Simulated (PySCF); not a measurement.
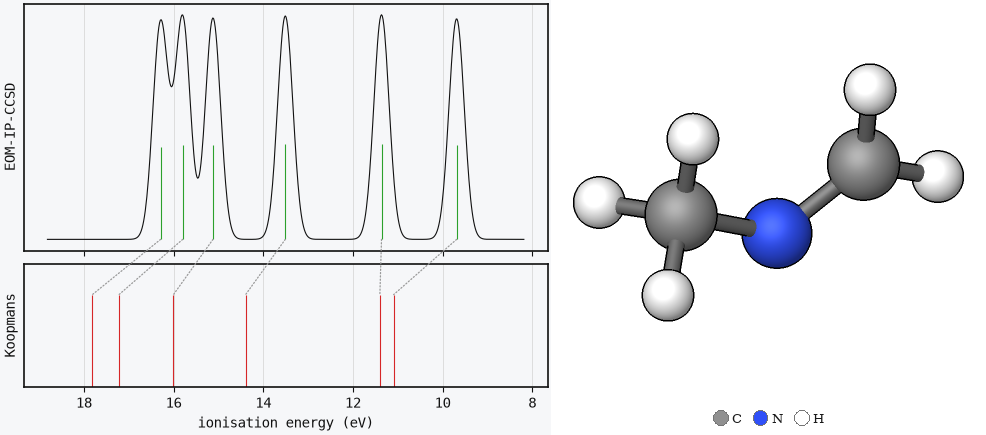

Valence photoelectron lines of C₂H₅N (N-methylmethanimine), SMILES C=NC: vertical EOM-IP-CCSD/aug-cc-pVDZ (frozen core, PySCF 2.14.0, at a PBE0-D3(BJ)/def2-SVP geometry (no frequency check); 6 lines, one for each of the 6 highest orbitals, so a line of a deeper orbital can be missing among them) above, Hartree-Fock orbital energies with the sign turned below, non-relativistic; dotted lines join each line to its leading orbital. Stick heights are one-hole weights (summed over degenerate lines), not cross-sections; Gaussian width 0.40 eV.

**Do correlation and relaxation change the order of the lines?**

Not among these holes, which come in the order of the orbitals, HOMO, HOMO−1, HOMO−2, HOMO−3, HOMO−4, HOMO−5.

**List the lines.**

```csv
hole,EOM-IP-CCSD (eV),Koopmans (eV),one-hole weight
HOMO,9.69,11.09,0.95
HOMO-1,11.36,11.40,0.96
HOMO-2,13.51,14.40,0.96
HOMO-3,15.12,16.01,0.95
HOMO-4,15.80,17.22,0.95
HOMO-5,16.29,17.81,0.93
```

Caveats: small basis, so the lines can lie some tenths of an eV too low.

The PySCF run behind this (8 atoms in its input) took 6.4 min on one thread of Arm Neoverse V1, with a peak memory of 1.5 GiB. The host was shared, so the time is rough.
